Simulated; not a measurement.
# States layer by layer in B/Au(100)

The density of states of B/Au(100), projected onto the atoms of each layer (PBE, 5 × 5 k-points in the plane). Symbols along the top name the layers, the dashed line is the Fermi level. The brightest or darkest 1 % of values share one colour.

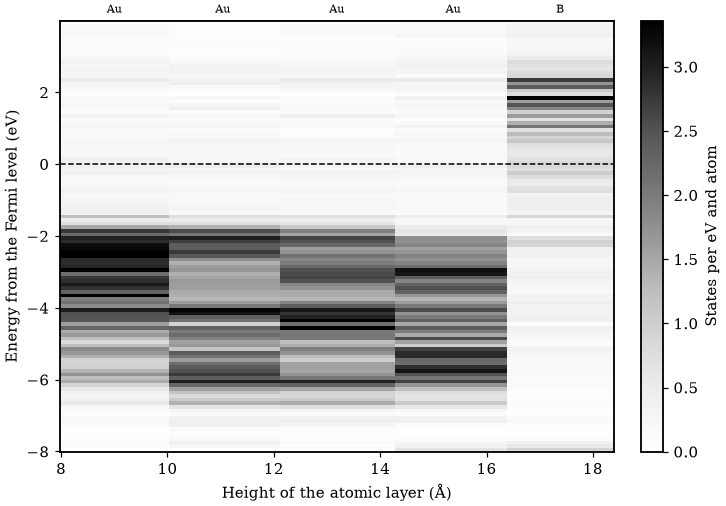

Within 1 eV of the Fermi level the B layer at 17.4 Å has the most states, 0.74 per eV and atom, and the Au layer at 15.4 Å the fewest, 0.21. There is one B atom to 16.6 Å² of surface. B sits on the upper face alone, on top of metal atoms; whether it would rather sit elsewhere isn't told here. The lower face is bare. Spin–orbit coupling is left out.

Values given without a source come from calculations.

The run (relaxation of atoms and DOS, PBE, BAu8, 18 atoms, k-mesh 5×5×1, cutoff 420 eV) took 3.5 min on 4 threads of Arm Neoverse V1, shared host.
